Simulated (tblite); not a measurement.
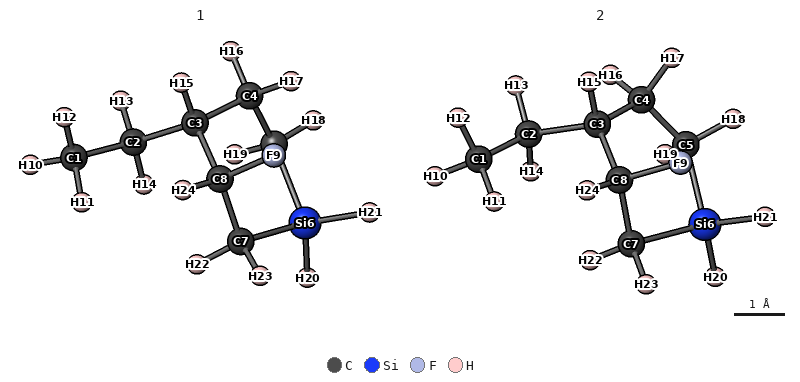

Two geometries of C7H15FSi, drawn at one scale. One is the start of a relaxation, the other its converged end. A ball-and-stick model, seen at a tilt.

All numbers below come from GFN2-xTB geometry optimisation, gas phase (tblite 0.8.0). 

Which geometry has the lower energy?

Structure 1 is the relaxed one. H16 moves most after the best rigid fit: 0.79 Å. Largest moves by element: H 0.79 Å, F 0.37 Å, C 0.29 Å, Si 0.13 Å. Among the contacts that change: C4–C5 1.458 → 1.528 Å, C5–Si6 1.837 → 1.900 Å, C3–C4 1.475 → 1.536 Å, C3–C8 1.478 → 1.535 Å. Bond angles that change, for instance: C4–C5–Si6 118.5° → 110.6°, Si6–C7–C8 103.2° → 111.1°, C4–C3–C8 118.7° → 112.0°. Among other motions, torsion angles change about C4–C5 by about 40°, C3–C4 by about 35°, C1–C2 by about 20°. After 101 geometry steps the energy has fallen by 23.4 kcal/mol. The run took 1.6 s on 1 thread of Arm Neoverse N1, with other jobs on the host.
